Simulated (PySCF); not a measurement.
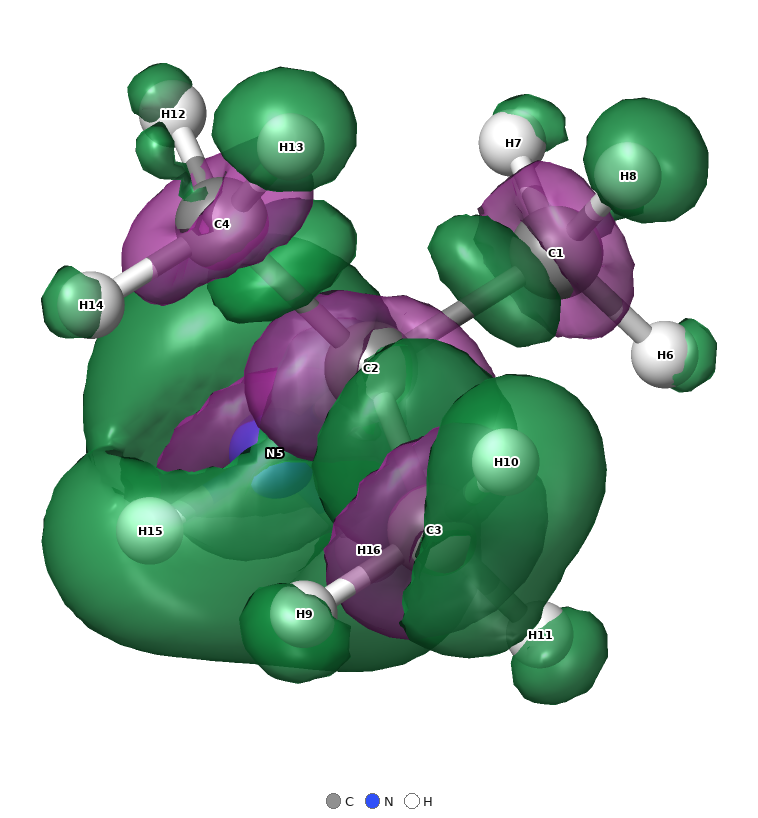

Figure 1: C$_{4}$H$_{11}$N, SMILES `CC(C)(C)N`. Fukui function f⁻ = ρ(N) − ρ(N−1) at fixed geometry, surfaces at ±0.02 e/Å³ (green positive, purple negative).

Method: PBE0/6-31G*; geometry: GFN2-xTB; program: PySCF. No frequency check shows the geometry to be a minimum.

Cartesian coordinates (Å):

```
C1      -1.2525   -0.7935    0.3673
C2       0.0000   -0.0040   -0.0195
C3      -0.0010    1.3560    0.6992
C4       1.2536   -0.7919    0.3674
N5      -0.0001    0.1350   -1.4726
H6      -2.1494   -0.2325    0.1133
H7      -1.2719   -1.7352   -0.1739
H8      -1.2620   -0.9971    1.4347
H9       0.8823    1.9317    0.4255
H10     -0.0006    1.2196    1.7777
H11     -0.8849    1.9306    0.4255
H12      1.2742   -1.7336   -0.1739
H13      1.2633   -0.9955    1.4347
H14      2.1498   -0.2296    0.1133
H15      0.8194    0.6492   -1.7778
H16     -0.8202    0.6481   -1.7778
```

**On which atoms does the density change most on removal of an electron?**

f⁻ (Hirshfeld-condensed) is largest on N5 (0.36); the vertical ionisation energy is 8.84 eV. Condensed values hint at sites of electrophilic attack but needn't mark the atom that reacts. Orbital relaxation makes it negative in places (0.29 e in all).

| atom | f⁻ | charge |
| --- | --- | --- |
| C1 | +0.02 | −0.11 |
| C2 | +0.03 | +0.07 |
| C3 | +0.07 | −0.12 |
| C4 | +0.02 | −0.11 |
| N5 | +0.36 | −0.24 |
| H6 | +0.02 | +0.03 |
| H7 | +0.03 | +0.04 |
| H8 | +0.04 | +0.03 |
| H9 | +0.04 | +0.03 |
| H10 | +0.06 | +0.03 |
| H11 | +0.04 | +0.03 |
| H12 | +0.03 | +0.04 |
| H13 | +0.04 | +0.03 |
| H14 | +0.02 | +0.03 |
| H15 | +0.10 | +0.10 |
| H16 | +0.10 | +0.10 |

The PySCF run took 60 s on 1 thread of AMD EPYC 9R45 (Zen 5), on a shared host, peak memory 0.62 GiB.
